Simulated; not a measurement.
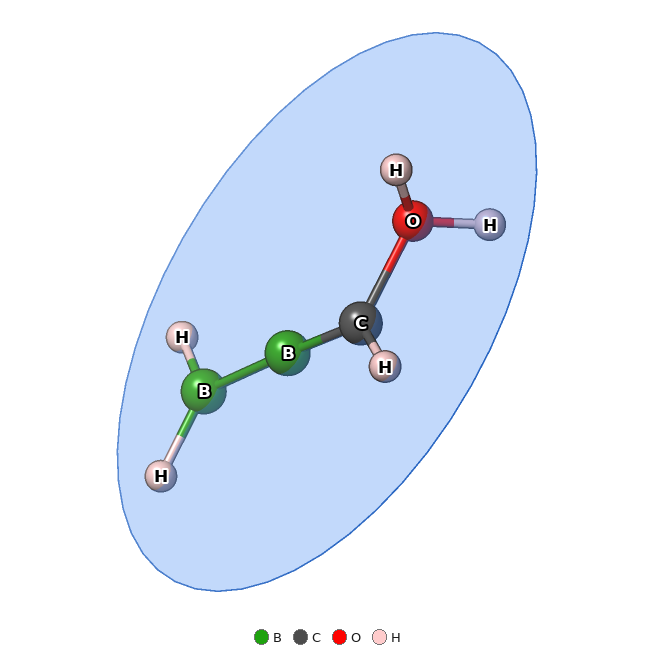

All proper rotation axes (lines) and mirror planes (discs) of the structure are drawn in. Atoms fade into the background with distance from the viewer. The species has charge +1 and is a spin singlet. The geometry was computed by an optimisation with PBE-D4/def2-SVP. No frequency run is at hand to confirm it as a minimum.

Name the symmetry elements and the point group.

Answer. It has 1 mirror plane. Point group Cs. The group has 2 operations. The geometry is achiral, and symmetry allows a dipole moment.

Run time: the run behind this (9 atoms in its input) needed 15 s on 2 threads of Intel Xeon 6975P-C. The host was shared, so the time is rough. The program was a development build.
